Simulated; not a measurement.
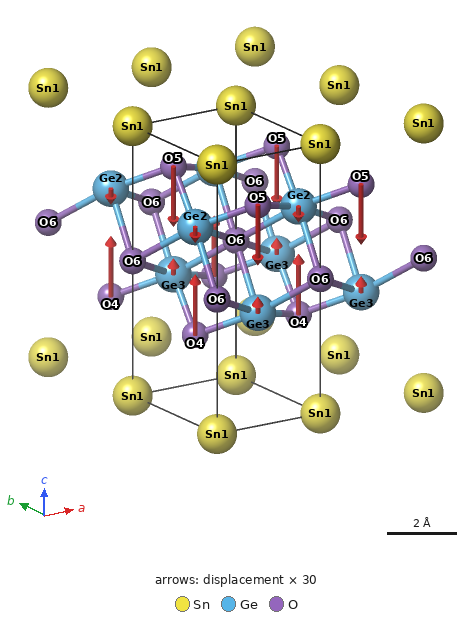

A relaxation of solid SnGe₂O₃ (built on the CaSm2S3-164 type type). The starting structure is drawn; red arrows show the displacements (the part carried along by the change of the cell is left out), 30 times their true length.

The picture is a ball-and-stick view of the cell of the calculation, repeated 2 × 2 × 1 with one cell outlined, seen from a free direction.

These are results of DFT, r2SCAN+rVV10, plane waves, PAW, not measurements. Settings: plane-wave cutoff 500 eV; k-point mesh 12 × 12 × 4; occupations fermi dirac; smearing width 0.03 eV; no spin polarisation; cell and atoms relaxed; force threshold 0.01 eV/Å; at most 120 steps.

Question: Which element moves most?

Answer: Oxygen: up to 0.070 Å, against 0.019 Å for germanium.

Question: What did the optimiser do to the structure, and how much energy did it gain?

Answer: The largest moves relative to the cell, 0.070 Å, are those of O4 and O5. O5 goes along −c. Largest moves by element: O 0.070 Å, Ge 0.019 Å. Sn stays in place. The volume changes by +1.1 %, with a = b 3.203 → 3.194 Å (−0.3 %), c 9.350 → 9.512 Å (+1.7 %). Near-neighbour distances that change, for instance: Ge2–O5 2.090 → 2.069 Å. The space group stays P-3m1 (No. 164). After 4 accepted moves (5 points after the start) the energy has fallen by 2.2 meV per atom. The largest force component goes from 0.15 to 0.0029 eV/Å. Pressure: −0.06 GPa at the start and 0.00 GPa at the end. The SCF was repeated once at an unchanged geometry on a basis and grid sized afresh for the cell, which shifted the energy by 0.1 meV per atom at most. Cost: 71 s on 2 threads of Arm Neoverse V2, with other jobs on the host, peak memory 0.82 GiB.
